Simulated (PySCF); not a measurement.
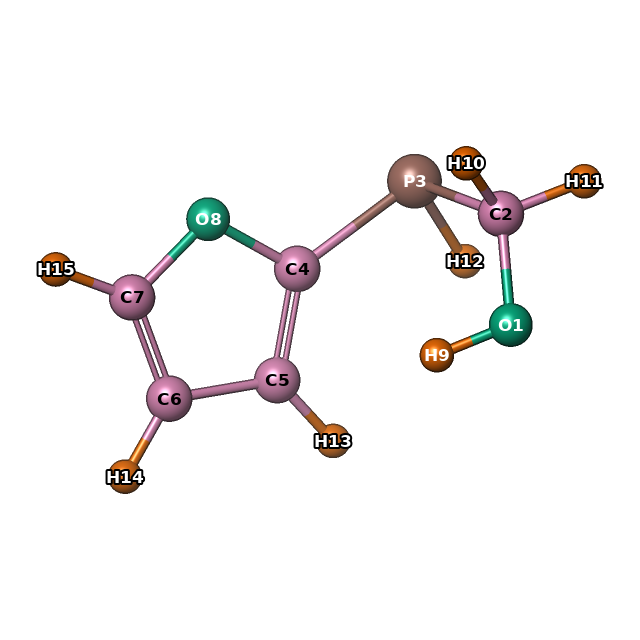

The computed structure is the end point of a PBE0-D3(BJ)/def2-SVP optimisation. No frequency run is at hand to confirm it as a minimum. Properties computed with B3LYP/pcJ-1 indirect spin-spin coupling, non-relativistic, gas phase (PySCF 2.14.0). Isotopes: 13C, 1H, 17O, 31P.

Give the spin–spin coupling constants of these pairs, with the number of bonds between them: C2/P3, O1/P3, P3/O8, P3/C5, P3/H10, P3/H11, P3/H9, P3/C7, P3/H13, P3/C6.

| pair | bonds apart | J (Hz) |
| --- | --- | --- |
| C2, P3 | 1 | −29.5 |
| O1, P3 | 2 | −6.3 |
| P3, O8 | 2 | −51.2 |
| P3, C5 | 2 | −9.7 |
| P3, H10 | 2 | 24.0 |
| P3, H11 | 2 | 15.8 |
| P3, H9 | 3 | 3.3 |
| P3, C7 | 3 | 6.1 |
| P3, H13 | 3 | −2.0 |
| P3, C6 | 3 | −2.5 |

The B3LYP/pcJ-1 indirect spin-spin coupling run behind this (15 atoms in its input) took 59 s on one thread of Arm Neoverse V2, with a peak memory of 1.2 GiB. The host was shared with other jobs.
